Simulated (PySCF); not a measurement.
# Spin–spin coupling calculation, with input and output: CH8O4Si3

CH8O4Si3, computed with PBE/pcseg-1 indirect spin-spin coupling, non-relativistic, gas phase (PySCF 2.14.0).

The run did not end well. The geometry comes from this level: GFN2-xTB.

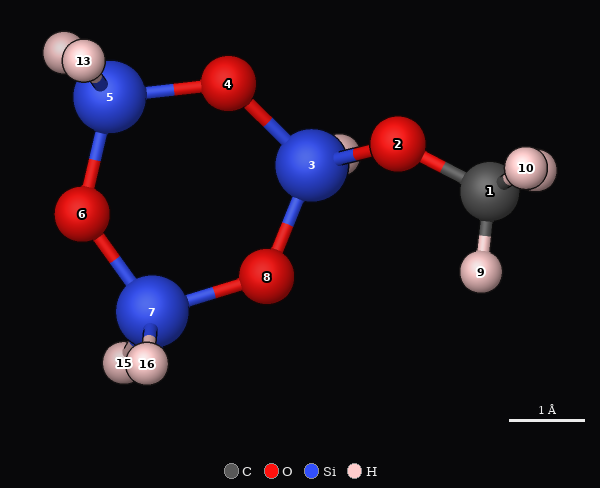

Fig. 1: The structure as given in the input (ball-and-stick view, seen at a tilt; atoms are numbered from 1 in the order of the input).

## Input
```
{"job": {"kind": "j", "xc": "PBE", "basis": "pcseg-1", "scf": {"max_cycle": 8}}, "charge": 0, "multiplicity": 1}
C      2.993052    -0.192072     0.546127
O      1.777878     0.463092     0.761003
Si     0.514215     0.485225    -0.230166
O     -0.529960     1.474367     0.502548
Si    -2.121355     1.283343     0.750730
O     -2.555698    -0.222788     0.320860
Si    -1.674621    -1.478073    -0.212974
O     -0.135305    -0.994834    -0.410538
H      2.832980    -1.236577     0.272731
H      3.570610    -0.138284     1.469370
H      3.546702     0.298732    -0.257454
H      0.770147     0.983632    -1.572643
H     -2.334429     1.411716     2.181604
H     -2.808961     2.179851    -0.164554
H     -2.189699    -1.816304    -1.529982
H     -1.663153    -2.492083     0.829411
```

The first line tells a small driver script what to run in PySCF; the rest is the geometry in Å.

Run as:
```bash
OMP_NUM_THREADS=1 python <driver script> task.json out
```

## The program's output
```
final grid: 134800 points
cycle   1  E = -1211.2745032086  dE =  1.454e+00  |g| = 1.398e+00  |ddm| = 4.457e+00
cycle   2  E = -1210.0419734751  dE =  1.233e+00  |g| = 2.847e+00  |ddm| = 4.290e+00
cycle   3  E = -1211.6320047214  dE = -1.590e+00  |g| = 1.451e-01  |ddm| = 3.385e+00
cycle   4  E = -1211.6353470097  dE = -3.342e-03  |g| = 1.087e-01  |ddm| = 3.011e-01
cycle   5  E = -1211.6374190544  dE = -2.072e-03  |g| = 3.779e-02  |ddm| = 1.062e-01
cycle   6  E = -1211.6376999251  dE = -2.809e-04  |g| = 9.045e-03  |ddm| = 4.651e-02
cycle   7  E = -1211.6377176927  dE = -1.777e-05  |g| = 2.295e-03  |ddm| = 9.486e-03
cycle   8  E = -1211.6377187606  dE = -1.068e-06  |g| = 7.649e-04  |ddm| = 2.615e-03
SCF not converged, last energy = -1211.6377187606
```

## Outcome

| quantity | value |
| --- | --- |
| outcome | not converged |
| total energy | −1211.637719 hartree |
| HOMO | −7.00 eV |
| LUMO | −0.26 eV |
| dipole moment | 1.24 D |
| hardware | 1 CPU thread, shared host |
| wall time | 26 s |
| peak memory | 0.48 GiB |

## What went wrong

Some settings of this run were drawn to be unusual or wrong. The run did not converge. At least one of its steps failed, so the values that rest on that step are not results.

Hardware used: one thread of Arm Neoverse N1. The machine was shared with other jobs.
